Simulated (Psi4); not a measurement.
# Single-point calculation of PbH4

PbH4, SMILES [H][Pb]([H])([H])[H], computed with SCS-DLPNO-MP2/def2-TZVP, RHF, core potentials def2 (Psi4 1.11).

The atoms were displaced at random from an optimised geometry.

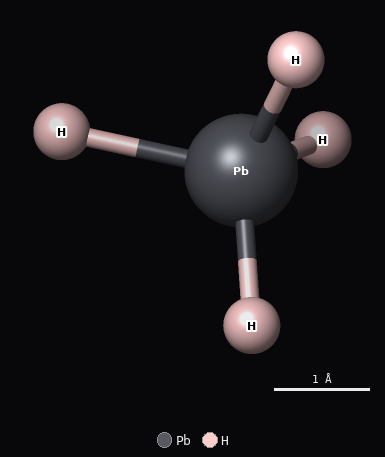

The structure (ball-and-stick view, seen at a tilt). Sticks mark near contacts.

**Input file (input.inp)**
```
memory 1.6 GB

molecule {
  0 1
  Pb    -0.21388676    -0.12598426     0.30543643
  H     -0.08923854     0.05018357     3.36622584
  H      2.95950764     0.23180326    -1.47271837
  H     -1.96881494     2.70131436    -0.83865667
  H     -1.67486426    -2.80716170    -0.98172406
  units bohr
  symmetry c1
}

set globals {
  num_frozen_docc 4
  pno_convergence normal
  scf_type df
}

e = energy("scs-dlpno-mp2/def2-TZVP")
print_variables()
```

Run on 1 thread of Intel Xeon (Granite Rapids), 64 GiB of memory available, shared host.

Launched with:
```bash
psi4 -n 1 input.inp input.out
```

**The program's output**
```
Psi4 1.11 release

   => Loading Basis Set <=

    Name: DEF2-TZVP
    Role: ORBITAL
    Keyword: BASIS

    !!!  WARNING: ECP capability is in beta. Please check occupations closely.  !!!

         ---------------------------------------------------------
                                   SCF
                              RHF Reference
                        1 Threads,   1525 MiB Core
         ---------------------------------------------------------

  ==> Geometry <==

    Molecular point group: c1
    Full point group: C1

    Geometry (in Bohr), charge = 0, multiplicity = 1:

       Center              X                  Y                   Z               Mass
    ------------   -----------------  -----------------  -----------------  -----------------
         PB          -0.000390455467    -0.003232888872     0.005460205366   207.976652500000
         H            0.124257764533     0.172934941128     3.066249615366     1.007825032230
         H            3.173003944533     0.354554631128    -1.772694594634     1.007825032230
         H           -1.755318635467     2.824065731128    -1.138632894634     1.007825032230
         H           -1.461367955467    -2.684410328872    -1.281700284634     1.007825032230

  Running in c1 symmetry.

  Rotational constants: A =      2.03460  B =      1.94129  C =      1.85905 [cm^-1]
  Rotational constants: A =  60995.79989  B =  58198.38381  C =  55732.94995 [MHz]
  Nuclear repulsion =   27.168058541767216

  Charge       = 0
  Multiplicity = 1
  Electrons    = 26
  Nalpha       = 13
  Nbeta        = 13

  ==> Algorithm <==

  SCF Algorithm Type is DF.
  DIIS enabled.
  MOM disabled.
  Fractional occupation disabled.
  Guess Type is SAD.
  Energy threshold   = 1.00e-08
  Density threshold  = 1.00e-08
  Integral threshold = 1.00e-12

  ==> Primary Basis <==

  Basis Set: DEF2-TZVP
    Blend: DEF2-TZVP
    Number of shells: 32
    Number of basis functions: 74
    Number of Cartesian functions: 83
    Spherical Harmonics?: true
    Max angular momentum: 3

  Core potential: DEF2-TZVP
    Number of shells: 4
    Number of ECP primitives: 18
    Number of ECP core electrons: 60
    Max angular momentum: 3

   => Loading Basis Set <=

    Name: (DEF2-TZVP AUX)
    Role: JKFIT
    Keyword: DF_BASIS_SCF

  ==> Integral Setup <==

  DFHelper Memory: AOs need 0.016 GiB; user supplied 1.118 GiB.
  SCF_SUBTYPE=INCORE selected. In-core MEM_DF algorithm will be used.
  Using in-core AOs.

  ==> MemDFJK: Density-Fitted J/K Matrices <==

    J tasked:                   Yes
    K tasked:                   Yes
    wK tasked:                   No
    Memory [MiB]:              1144
    Algorithm:                 Core
    Schwarz Cutoff:           1E-12
    Mask sparsity (%):       0.0000
    Fitting Condition:        1E-10

   => Auxiliary Basis Set <=

  Basis Set: (DEF2-TZVP AUX)
    Blend: DEF2-UNIVERSAL-JKFIT
    Number of shells: 77
    Number of basis functions: 323
    Number of Cartesian functions: 441
    Spherical Harmonics?: true
    Max angular momentum: 6

  Minimum eigenvalue in the overlap matrix is 6.7556945428E-03.
  Reciprocal condition number of the overlap matrix is 1.4881372309E-03.
    Using symmetric orthogonalization.

  ==> Pre-Iterations <==

  SCF Guess: Superposition of Atomic Densities via on-the-fly atomic UHF (no occupation information).

 WARNING: Atomic UHF is not converging! Try casting from a smaller basis or call Rob at CCMST.
   -------------------------
    Irrep   Nso     Nmo
   -------------------------
     A         74      74
   -------------------------
    Total      74      74
   -------------------------

  ==> Iterations <==

                           Total Energy        Delta E     RMS |[F,P]|

   @DF-RHF iter SAD:  -192.41387264242661   -1.92414e+02   0.00000e+00
   @DF-RHF iter   1:  -194.00696675827106   -1.59309e+00   4.64050e-03 DIIS/ADIIS
   @DF-RHF iter   2:  -194.04985827039695   -4.28915e-02   2.41269e-03 DIIS/ADIIS
   @DF-RHF iter   3:  -194.05973304190383   -9.87477e-03   1.12882e-04 DIIS/ADIIS
   @DF-RHF iter   4:  -194.05979369300937   -6.06511e-05   2.43281e-05 DIIS
   @DF-RHF iter   5:  -194.05979694847932   -3.25547e-06   7.62912e-06 DIIS
   @DF-RHF iter   6:  -194.05979710392799   -1.55449e-07   1.66011e-06 DIIS
   @DF-RHF iter   7:  -194.05979712067847   -1.67505e-08   2.00672e-07 DIIS
   @DF-RHF iter   8:  -194.05979712107620   -3.97733e-10   2.89712e-08 DIIS
   @DF-RHF iter   9:  -194.05979712108348   -7.27596e-12   6.77163e-09 DIIS
  Energy and wave function converged.

  ==> Post-Iterations <==

    Orbital Energies [Eh]
    ---------------------

    Doubly Occupied:

       1A     -6.190310     2A     -3.875530     3A     -3.874442
       4A     -3.874277     5A     -1.107225     6A     -1.101224
       7A     -1.097607     8A     -1.090596     9A     -1.089916
      10A     -0.712118    11A     -0.455631    12A     -0.422876
      13A     -0.403112

    Virtual:

      14A      0.088684    15A      0.098718    16A      0.103708
      17A      0.112053    18A      0.182860    19A      0.188355
      20A      0.202056    21A      0.275650    22A      0.277065
      23A      0.338758    24A      0.398861    25A      0.404346
      26A      0.409257    27A      0.523886    28A      0.533389
      29A      0.550933    30A      0.565475    31A      0.794476
      32A      0.802247    33A      0.809667    34A      0.862289
      35A      0.864532    36A      0.877077    37A      0.980216
      38A      0.997246    39A      1.018380    40A      1.082110
      41A      1.148075    42A      1.151530    43A      1.254009
      44A      1.285041    45A      1.317230    46A      1.793868
      47A      1.810360    48A      1.847096    49A      1.860330
      50A      1.897514    51A      1.912444    52A      1.980156
      53A      2.001622    54A      2.204609    55A      2.314859
      56A      2.359222    57A      2.417123    58A      2.470063
      59A      2.494559    60A      2.520120    61A      2.531254
      62A      2.544198    63A      2.578163    64A      2.622236
      65A      2.822203    66A      3.041205    67A      3.058082
      68A      3.118217    69A      3.676064    70A     36.031114
      71A     36.188021    72A     36.252998    73A     36.366565
      74A    125.308050

    Final Occupation by Irrep:
              A
    DOCC [    13 ]
    NA   [    13 ]
    NB   [    13 ]

  @DF-RHF Final Energy:  -194.05979712108348

   => Energetics <=

    Nuclear Repulsion Energy =             27.1680585417672162
    One-Electron Energy =                -391.8659839039784174
    Two-Electron Energy =                 170.6381282411277311
    Total Energy =                       -194.0597971210834771

Computation Completed

Properties will be evaluated at   0.000000,   0.000000,   0.000000 [a0]

Properties computed using the SCF density matrix

 Multipole Moments:

 ------------------------------------------------------------------------------------
     Multipole            Electronic (a.u.)      Nuclear  (a.u.)        Total (a.u.)
 ------------------------------------------------------------------------------------

 L = 1.  Multiply by 2.5417464519 to convert [e a0] to [Debye]
 Dipole X            :         -0.1458429            0.0719851           -0.0738578
 Dipole Y            :         -0.8222018            0.5960214           -0.2261804
 Dipole Z            :          1.3992127           -1.0066536            0.3925591
 Magnitude           :                                                    0.4590372

 ------------------------------------------------------------------------------------

	total time  =          1 seconds =       0.02 minutes

  //>>>>>>>>>>>>>>>>>>>>>>>>>>>>>>>>>>>//
  //             DLPNO-MP2             //
  //<<<<<<<<<<<<<<<<<<<<<<<<<<<<<<<<<<<//

   => Loading Basis Set <=

    Name: (DEF2-TZVP AUX)
    Role: RIFIT
    Keyword: DF_BASIS_MP2

   --------------------------------------------
                     DLPNO-MP2
   --------------------------------------------

  DLPNO convergence set to NORMAL.

  Detailed DLPNO thresholds and cutoffs:
    T_CUT_DO     = 1.000e-02
    T_CUT_PNO    = 1.000e-08
    T_CUT_DO_IJ  = 1.000e-05
    T_CUT_PRE    = 1.000e-06
    T_CUT_DO_PRE = 3.000e-02
    T_CUT_MKN    = 1.000e-03
    T_CUT_CLMO   = 1.000e-04
    T_CUT_CPAO   = 1.000e-04
    S_CUT        = 1.000e-08
    F_CUT        = 1.000e-05

  ==> Boys Localizer <==

    Convergence =   1.000E-12
    Maxiter     =        1000

    Iteration                   Metric       Residual
    @Boys    0   4.0902185981937613E+00              -
    @Boys    1   2.6689061951180058E+01   5.525094E+00
    @Boys    2   2.7352729109014252E+01   2.486663E-02
    @Boys    3   2.7377087521012392E+01   8.905295E-04
    @Boys    4   2.7377484956747033E+01   1.451709E-05
    @Boys    5   2.7377510668455987E+01   9.391553E-07
    @Boys    6   2.7377524808102127E+01   5.164694E-07
    @Boys    7   2.7377528778962134E+01   1.450409E-07
    @Boys    8   2.7377530692831421E+01   6.990658E-08
    @Boys    9   2.7377531886336797E+01   4.359434E-08
    @Boys   10   2.7377532496941100E+01   2.230312E-08
    @Boys   11   2.7377532809542991E+01   1.141819E-08
    @Boys   12   2.7377532989901884E+01   6.587843E-09
    @Boys   13   2.7377533095102649E+01   3.842595E-09
    @Boys   14   2.7377533172027135E+01   2.809767E-09
    @Boys   15   2.7377533231488734E+01   2.171912E-09
    @Boys   16   2.7377533267158640E+01   1.302890E-09
    @Boys   17   2.7377533288796666E+01   7.903571E-10
    @Boys   18   2.7377533302506574E+01   5.007722E-10
    @Boys   19   2.7377533312580365E+01   3.679583E-10
    @Boys   20   2.7377533318462088E+01   2.148376E-10
    @Boys   21   2.7377533322488787E+01   1.470804E-10
    @Boys   22   2.7377533325253921E+01   1.010001E-10
    @Boys   23   2.7377533327319824E+01   7.545979E-11
    @Boys   24   2.7377533328342068E+01   3.733878E-11
    @Boys   25   2.7377533329343439E+01   3.657639E-11
    @Boys   26   2.7377533329881928E+01   1.966899E-11
    @Boys   27   2.7377533330233753E+01   1.285087E-11
    @Boys   28   2.7377533330571268E+01   1.232817E-11
    @Boys   29   2.7377533330796197E+01   8.215839E-12
    @Boys   30   2.7377533330926923E+01   4.774924E-12
    @Boys   31   2.7377533331036130E+01   3.988923E-12
    @Boys   32   2.7377533331107617E+01   2.611181E-12
    @Boys   33   2.7377533331155071E+01   1.733304E-12
    @Boys   34   2.7377533331188264E+01   1.212418E-12
    @Boys   35   2.7377533331210977E+01   8.296035E-13

    Boys Localizer converged.

  ==> Forming Local MO Domains <==

    Auxiliary BFs per Local MO:
      Average =  222 AUX BFs (3 atoms)
      Min     =  184 AUX BFs (1 atoms)
      Max     =  244 AUX BFs (5 atoms)

    Projected AOs per Local MO:
      Average =   74 PAOs (5 atoms)
      Min     =   74 PAOs (5 atoms)
      Max     =   74 PAOs (5 atoms)

    Local MOs per Local MO:
      Average =    9 LMOs
      Min     =    9 LMOs
      Max     =    9 LMOs

    Screened 0 of 81 LMO pairs (0.00 %)
             0 pairs met overlap criteria
             9 pairs met energy criteria

    Screened LMO pair energy =  0.000000000000

  ==> Merging LMO Domains into LMO Pair Domains <==

    Auxiliary BFs per Local MO pair:
      Average =  234 AUX BFs (4 atoms)
      Min     =  184 AUX BFs (1 atoms)
      Max     =  244 AUX BFs (5 atoms)

    Local MOs per Local MO pair:
      Average =    9 LMOs
      Min     =    9 LMOs
      Max     =    9 LMOs

    Projected AOs per Local MO pair:
      Average =   74 PAOs (5 atoms)
      Min     =   74 PAOs (5 atoms)
      Max     =   74 PAOs (5 atoms)

    Coefficient sparsity in AO -> LMO transform:   0.00 %
    Coefficient sparsity in AO -> PAO transform:   0.00 %
    Coefficient sparsity in combined transforms:   0.00 %

    Storing transformed LMO/PAO integrals in sparse format.
    Required memory: 0.001 GiB (0.00 % reduction from dense format)

  ==> Transforming 3-Index Integrals to LMO/PAO basis <==

  ==> Forming Pair Natural Orbitals <==

    Natural Orbitals per Local MO pair:
      Avg:  55 NOs
      Min:  37 NOs
      Max:  60 NOs

    PNO truncation energy = -0.000006205672

  ==> Local MP2 <==

    E_CONVERGENCE = 1.00e-06
    R_CONVERGENCE = 1.00e-06

                     Corr. Energy    Delta E     Max R
  @LMP2 iter   0:  -0.420994096663 -4.210e-01  2.429e-04
  @LMP2 iter   1:  -0.423112447003 -2.118e-03  6.561e-05
  @LMP2 iter   2:  -0.423170827497 -5.838e-05  8.829e-06
  @LMP2 iter   3:  -0.423173401967 -2.574e-06  1.920e-06
  @LMP2 iter   4:  -0.423173451978 -5.001e-08  1.750e-07

  Total DLPNO-MP2 Correlation Energy:  -0.423179657650
    MP2 Correlation Energy:            -0.423173451978
    LMO Truncation Correction:          0.000000000000
    PNO Truncation Correction:         -0.000006205672

	total time  =          1 seconds =       0.02 minutes

  Variable Map:
  ----------------------------------------------------------------------------
  "CURRENT CORRELATION ENERGY"           =>      -0.391368355207
  "CURRENT ENERGY"                       =>    -194.451165476290
  "CURRENT REFERENCE ENERGY"             =>    -194.059797121083
  "CUSTOM SCS-MP2 CORRELATION ENERGY"    =>      -0.391368355207
  "CUSTOM SCS-MP2 TOTAL ENERGY"          =>    -194.451165476290
  "DD SOLVATION ENERGY"                  =>       0.000000000000
  "HF KINETIC ENERGY"                    =>      64.810935373114
  "HF POTENTIAL ENERGY"                  =>    -258.870732494198
  "HF TOTAL ENERGY"                      =>    -194.059797121083
  "HF VIRIAL RATIO"                      =>       3.994244659545
  "MP2 CORRELATION ENERGY"               =>      -0.423179657650
  "MP2 DOUBLES ENERGY"                   =>      -0.423179657650
  "MP2 OPPOSITE-SPIN CORRELATION ENERGY" =>      -0.288817079451
  "MP2 SAME-SPIN CORRELATION ENERGY"     =>      -0.134363579595
  "MP2 SINGLES ENERGY"                   =>       0.000000000000
  "MP2 TOTAL ENERGY"                     =>    -194.482976778733
  "NUCLEAR REPULSION ENERGY"             =>      27.168058541767
  "ONE-ELECTRON ENERGY"                  =>    -391.865983903978
  "PCM POLARIZATION ENERGY"              =>       0.000000000000
  "PE ENERGY"                            =>       0.000000000000
  "SCF ITERATION ENERGY"                 =>    -194.059797121083
  "SCF ITERATIONS"                       =>       9.000000000000
  "SCF TOTAL ENERGY"                     =>    -194.059797121083
  "SCS-MP2 CORRELATION ENERGY"           =>      -0.391368355207
  "SCS-MP2 TOTAL ENERGY"                 =>    -194.451165476290
  "TWO-ELECTRON ENERGY"                  =>     170.638128241128

  Array Variable Map:
  ----------------------------------------------------------------------------
  "CURRENT DIPOLE"                       =>      -0.073857773053 ... 0.392559060241 1 by 3
  "SCF DIPOLE"                           =>      -0.073857773053 ... 0.392559060241 1 by 3
  "SCF TOTAL ENERGIES"                   =>    -192.413872642427 ... -194.059797121083 1 by 10

    Psi4 run time: 0:00:01.25
```

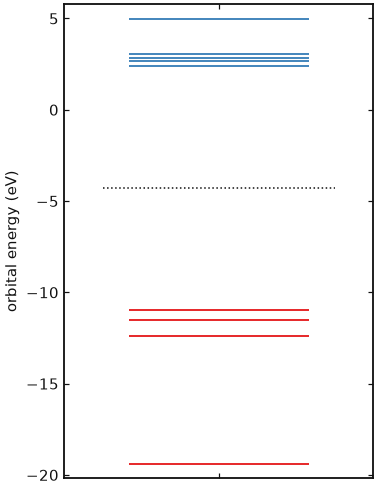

Orbital energies near the frontier (SCF reference); the dotted line parts filled from empty levels, and levels within 0.02 eV of each other stand side by side. Highest filled −10.97 eV, lowest empty 2.41 eV, 13.38 eV apart.

**Summary**

- outcome: converged
- total energy: −194.451165 hartree
- SCF energy: −194.059797 hartree
- MP2 energy: −194.482977 hartree
- correlation energy: −0.391368 hartree
- basis functions: 74
- HOMO of the SCF reference: −10.97 eV
- LUMO of the SCF reference: 2.41 eV
- wall time: 2 s
- peak memory: 0.25 GiB
